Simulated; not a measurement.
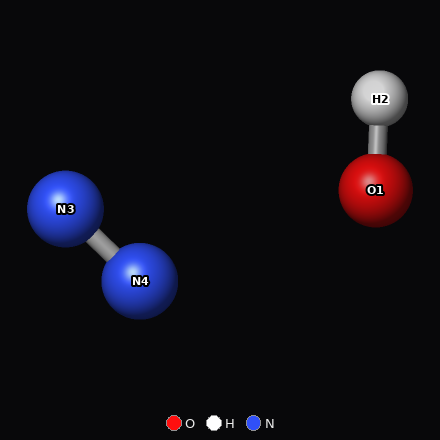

The system is the pair HO···N₂, charge −1; the picture shows the reference structure. The turn is about an axis along (0.94, 0.34, −0.02) in the frame of the relaxed pair, normal to the line between the partners. The first coordinate is: distance N4···O1; the second: turn of O1, H2 about its own atom O1. The grid has 15 × 15 points. Points are written as (first, second). Energies are in kcal/mol, from the lowest grid point. Method: RKS PBE0-D4/def2-TZVPD.

Its coordinates:

```yaml
atoms:
  - { symbol: O, position_ang: [0.1163, -0.4093, -1.3766] }
  - { symbol: H, position_ang: [-0.1990, 0.4287, -1.7334] }
  - { symbol: N, position_ang: [-0.1210, 0.4503, 1.8024] }
  - { symbol: N, position_ang: [0.2037, -0.4699, 1.3075] }
```

Range: distance N4···O1 from 2.256 to 4.856 Å; turn of O1, H2 about its own atom O1 from −180 to 156°.

**Predict the map.**

The lowest grid point is at (2.707 Å, −156°). A higher local minimum lies near (2.707 Å, −12°) (0.39 kcal/mol above the lowest at that grid point). The highest grid point, (2.256 Å, 108°), lies 27.23 kcal/mol above the lowest. On the interpolated surface the easiest way out of the lowest well to the well at about (2.70 Å, 0°) passes a barrier of about 0.52 kcal/mol, counted from the interpolated bottom of the well. Round the minimum the two coordinates are weakly coupled (coupling 0.09 in units of the two stiffnesses).

| second ↓, first → | 2.256 | 2.321 | 2.427 | 2.557 | 2.707 | 2.872 | 3.050 | 3.242 | 3.444 | 3.657 | 3.880 | 4.111 | 4.352 | 4.600 | 4.856 |
| --- | --- | --- | --- | --- | --- | --- | --- | --- | --- | --- | --- | --- | --- | --- | --- |
| 156 | 9.20 | 7.18 | 4.80 | 2.99 | 1.88 | 1.38 | 1.28 | 1.44 | 1.71 | 2.02 | 2.33 | 2.61 | 2.86 | 3.06 | 3.23 |
| 132 | 20.28 | 16.32 | 11.52 | 7.66 | 4.99 | 3.40 | 2.58 | 2.26 | 2.25 | 2.40 | 2.60 | 2.82 | 3.02 | 3.20 | 3.34 |
| 108 | 27.23 | 21.96 | 15.63 | 10.51 | 6.91 | 4.67 | 3.42 | 2.82 | 2.63 | 2.66 | 2.79 | 2.96 | 3.13 | 3.29 | 3.41 |
| 84 | 19.09 | 15.43 | 10.97 | 7.36 | 4.87 | 3.39 | 2.65 | 2.38 | 2.38 | 2.52 | 2.71 | 2.91 | 3.09 | 3.25 | 3.39 |
| 60 | 7.93 | 6.25 | 4.29 | 2.83 | 1.96 | 1.59 | 1.55 | 1.72 | 1.97 | 2.25 | 2.53 | 2.78 | 2.99 | 3.17 | 3.31 |
| 36 | 3.02 | 2.25 | 1.41 | 0.88 | 0.69 | 0.78 | 1.03 | 1.36 | 1.72 | 2.07 | 2.38 | 2.66 | 2.89 | 3.08 | 3.24 |
| 12 | 2.19 | 1.56 | 0.89 | 0.49 | 0.40 | 0.55 | 0.85 | 1.22 | 1.61 | 1.98 | 2.31 | 2.60 | 2.84 | 3.05 | 3.22 |
| −12 | 2.50 | 1.78 | 1.00 | 0.52 | 0.39 | 0.52 | 0.82 | 1.20 | 1.60 | 1.98 | 2.32 | 2.62 | 2.87 | 3.07 | 3.24 |
| −36 | 2.90 | 2.07 | 1.17 | 0.62 | 0.45 | 0.57 | 0.87 | 1.26 | 1.67 | 2.05 | 2.40 | 2.69 | 2.94 | 3.13 | 3.29 |
| −60 | 3.04 | 2.16 | 1.22 | 0.65 | 0.48 | 0.61 | 0.93 | 1.33 | 1.74 | 2.13 | 2.47 | 2.76 | 3.00 | 3.19 | 3.34 |
| −84 | 2.74 | 1.90 | 1.03 | 0.52 | 0.39 | 0.56 | 0.90 | 1.31 | 1.74 | 2.13 | 2.47 | 2.76 | 3.00 | 3.19 | 3.34 |
| −108 | 2.18 | 1.45 | 0.69 | 0.28 | 0.22 | 0.43 | 0.79 | 1.22 | 1.65 | 2.05 | 2.40 | 2.69 | 2.94 | 3.13 | 3.29 |
| −132 | 1.65 | 1.03 | 0.39 | 0.07 | 0.06 | 0.29 | 0.67 | 1.10 | 1.53 | 1.94 | 2.30 | 2.60 | 2.85 | 3.06 | 3.23 |
| −156 | 1.53 | 0.93 | 0.32 | 0.00 | 0.00 | 0.23 | 0.59 | 1.02 | 1.45 | 1.85 | 2.21 | 2.52 | 2.78 | 3.00 | 3.17 |
| −180 | 3.15 | 2.22 | 1.21 | 0.57 | 0.34 | 0.42 | 0.70 | 1.07 | 1.47 | 1.86 | 2.21 | 2.52 | 2.77 | 2.99 | 3.17 |

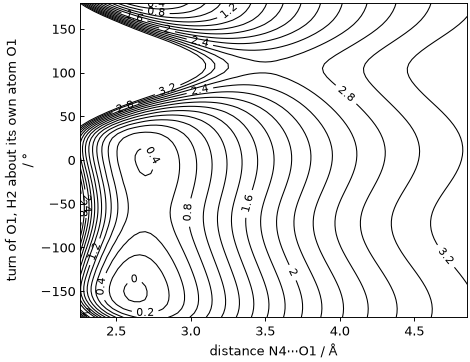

Drawn: contour lines labelled in kcal/mol (none above 3.2). Between grid points the surface is interpolated.

Each point was launched as `dft run input.yaml --threads 1 --pin off --max-ram 2560MiB --backend cpu --events-out ev --progress --plain --runs-dir out`. Time for the 225 points that were run: 7 min on 1 thread of Arm Neoverse V2, with other jobs on the host.
